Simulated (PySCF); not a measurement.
C6H14N2Si2

```xyz
24

C     1.2348    2.4805   -0.9647
Si    0.8918    0.6920   -0.4864
Si    2.5791   -0.2786    0.8237
N     2.2677   -1.9972    0.8112
C    -0.7620    0.5581    0.4326
C    -2.0110    0.6471   -0.4795
C    -2.0879   -0.8984   -0.4511
C    -3.3930   -1.5278   -0.3647
N    -4.4398   -2.0162   -0.2771
C    -1.1817   -0.8860    0.8045
H     1.3446    3.1110   -0.0687
H     0.4064    2.8857   -1.5672
H     2.1590    2.5639   -1.5557
H     0.7853   -0.1418   -1.7365
H     3.9411    0.1456    0.3388
H     2.4862    0.1721    2.2491
H     2.7651   -2.5908    1.4675
H     2.2030   -2.4589   -0.0905
H    -0.7434    1.2715    1.2726
H    -1.9162    1.1144   -1.4719
H    -2.8710    1.0975    0.0382
H    -1.5506   -1.3272   -1.3118
H    -1.7824   -0.9148    1.7252
H    -0.3995   -1.6577    0.8666
```

Geometry: PBE0-D3(BJ)/def2-SVP.

The calculation used PBE0/pcSseg-1, SCF density, gas phase, non-relativistic in PySCF 2.14.0.

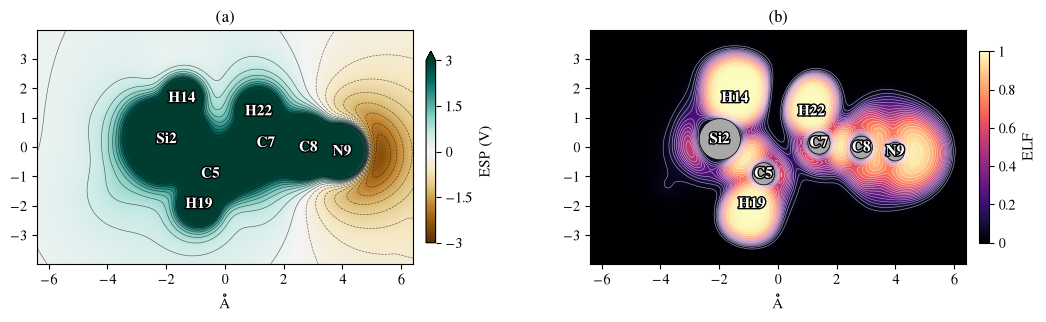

Figure 1. (a) electrostatic potential; (b) ELF on the plane of atoms Si2, C5 and H19. Grey discs cover the atomic cores in the ELF map.

### Interpret the plot.

- Atoms in the plane: Si, C, N and H.
- C–N (1.16 Å): the ELF peaks at about 0.85 between the atoms: a multiple bond.
- C–C (1.45 Å): the ELF peaks at about 0.95 between the atoms: localised, covalent bonding.
- C–Si (1.90 Å): the ELF peaks at about 0.95 between the atoms; a covalent bond.
- The ELF also peaks beside N9, away from the bonds: lone-pair regions.
- In this plane, outside the dense part of the molecule, the potential is most negative (−2.4 V) near N9.

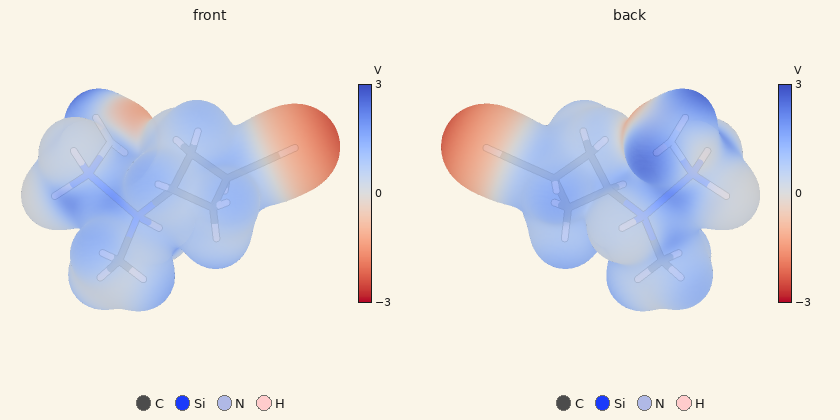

Figure 2. The electrostatic potential painted on the density surface at 0.004 e/bohr³, seen from the front and from behind; red is negative and blue positive.

### Describe the electrostatic potential map.

The most negative region (about −2.2 V) lies over N9, the most positive (about +2.3 V) over H17 and H18. N9 is a likely acceptor of a hydrogen bond.

Timing: a run of the PBE0/pcSseg-1 NMR shielding calculation behind this (24 atoms in its input) needed 66 s (wall time) on one thread of Arm Neoverse V2, with a peak memory of 1.4 GiB. The host was shared with other jobs, which can slow a run.
